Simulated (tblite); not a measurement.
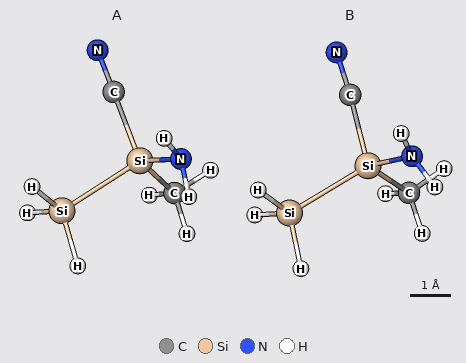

Two geometries of C2H8N2Si2, drawn at one scale. One is the start of a relaxation, the other its converged end. A ball-and-stick model, seen at a tilt.

All numbers below come from GFN2-xTB geometry optimisation, gas phase (tblite 0.8.0). 

Which one is relaxed?

Answer. Structure B is the relaxed one. The atom that moves furthest after the best rigid fit is an H atom (0.41 Å). By element the largest moves are H 0.41 Å, N 0.18 Å, Si 0.17 Å, C 0.13 Å. Some distances before and after: C–Si 1.854 → 1.903 Å, H–Si 1.499 → 1.464 Å, Si–Si 2.352 → 2.326 Å, N–Si 1.705 → 1.731 Å. Among the angles between lasting bonds that change: N–Si–C 112.4° → 101.3°, Si–N–H 111.4° → 119.8°, N–Si–Si 111.9° → 118.7°. Over 53 geometry steps the energy falls by 0.275 eV. Cost: 0.56 s on 1 thread of Arm Neoverse N1, on a shared host.
